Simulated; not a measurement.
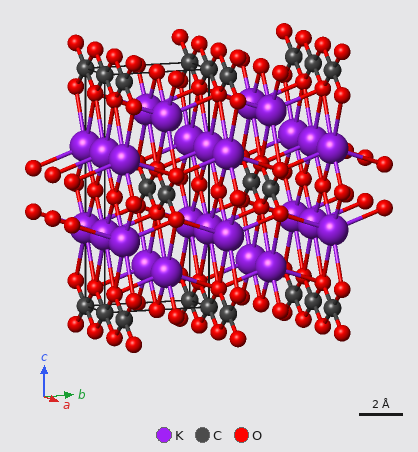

Starting structure of crystalline K₂CO₃ (built on the Li2TiO3-71 type type). Style: ball-and-stick. Shown: the conventional cell (2 times the calculation's cell), repeated 2 × 2 × 1 with one cell outlined, slightly off an axis. Lengths and directions refer to the drawn axes.

Level of theory: DFT, r2SCAN+rVV10, plane waves, PAW.

The input:
```yaml
crystal:
  lattice:
    - [-1.2299041511, 2.6313429281, 5.6373304097]
    - [1.2299041511, -2.6313429281, 5.6373304097]
    - [1.2299041511, 2.6313429281, -5.6373304097]
  atoms:
    - { symbol: K, position: [0.6721551103, 0.6721551103, 0.0] }
    - { symbol: K, position: [0.3278448897, 0.3278448897, 0.0] }
    - { symbol: C, position: [0.0, 0.0, 0.0] }
    - { symbol: O, position: [0.5, 0.0, 0.5] }
    - { symbol: O, position: [0.0917017662, 0.5917017662, 0.5] }
    - { symbol: O, position: [0.9082982338, 0.4082982338, 0.5] }
kpoints:
  mp_grid: { grid: [10, 10, 10] }
hamiltonian:
  xc: r2scan
  dispersion: rvv10
scf:
  occupations: { method: fermi_dirac, width: 0.03 }
relax:
  f_tol: 0.01
  cell: {}
  max_steps: 120
output:
  write_density: true
  write_potential: true
  elf: true
  volumetric_format: npy
```

Command:
```bash
dft run input.yaml --threads 2 --pin off --max-ram 2211MiB --backend cpu --events-out ev --progress --plain --runs-dir out
```

> What does the optimiser find from here?

The largest moves relative to the cell, 0.033 Å, are those of K1 and K2. K2 goes along −c. Largest moves by element: K 0.033 Å, O 0.015 Å. C stays in place. Cell: a 2.460 → 2.488 Å (+1.2 %), b 5.263 → 5.182 Å (−1.5 %), c 11.275 → 11.194 Å (−0.7 %). Volume −1.1 %. Near-neighbour distances that change, for instance: K1–K2 3.394 → 3.327 Å, K1–O6 2.933 → 2.878 Å, K1–O5 2.783 → 2.749 Å, K1–K1 2.460 → 2.488 Å. The space group stays Immm (No. 71). The energy falls by 18.6 meV per cell of the calculation in 5 accepted moves (6 points after the start). Largest force component: 0.24 eV/Å at the start, 0.0033 eV/Å at the end. The pressure goes from 1.16 to −0.01 GPa. The SCF was repeated once at an unchanged geometry on a basis and grid sized afresh for the cell, which shifted the energy by 0.2 meV per cell of the calculation at most.

History of the run:

```json
{"step": "0", "E − E(0), meV/atom": "0.00", "largest force component, eV/Å": "0.2362", "pressure, GPa": "1.16", "volume, Å³/atom": "12.163", "note": ""}
{"step": "1", "E − E(0), meV/atom": "-2.17", "largest force component, eV/Å": "0.2108", "pressure, GPa": "1.19", "volume, Å³/atom": "11.920", "note": ""}
{"step": "2", "E − E(0), meV/atom": "-3.00", "largest force component, eV/Å": "0.0150", "pressure, GPa": "0.28", "volume, Å³/atom": "12.027", "note": ""}
{"step": "3", "E − E(0), meV/atom": "-3.12", "largest force component, eV/Å": "0.0377", "pressure, GPa": "-0.04", "volume, Å³/atom": "12.051", "note": ""}
{"step": "4", "E − E(0), meV/atom": "-3.14", "largest force component, eV/Å": "0.0145", "pressure, GPa": "-0.05", "volume, Å³/atom": "12.035", "note": ""}
{"step": "5", "E − E(0), meV/atom": "-3.14", "largest force component, eV/Å": "0.0034", "pressure, GPa": "-0.01", "volume, Å³/atom": "12.028", "note": ""}
{"step": "6", "E − E(0), meV/atom": "-3.10", "largest force component, eV/Å": "0.0033", "pressure, GPa": "-0.01", "volume, Å³/atom": "12.028", "note": "same geometry, new basis"}
```

The structure at the end:

```xyz
6
Lattice="-1.2441 2.5909 5.5971 1.2441 -2.5909 5.5971 1.2441 2.5909 -5.5971" Properties=species:S:1:pos:R:3 pbc="T T T"
K     1.2441    2.5909    1.9602
K     0.0000    0.0000    3.6369
C     0.0000    0.0000    0.0000
O     0.0000    2.5909    0.0000
O     1.2441    0.0000    1.0414
O     0.0000    2.5909    4.5557
```

The end point in the same view:

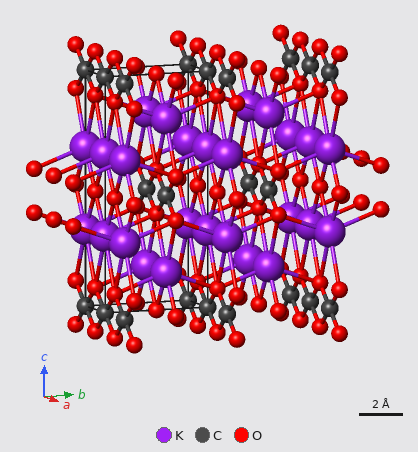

The r2SCAN+rVV10 relaxation behind this (6 atoms in its input) needed 3 min (wall time) on 2 threads of Arm Neoverse V2, with a peak memory of 0.9 GiB. The host was shared, and the program was a development build.
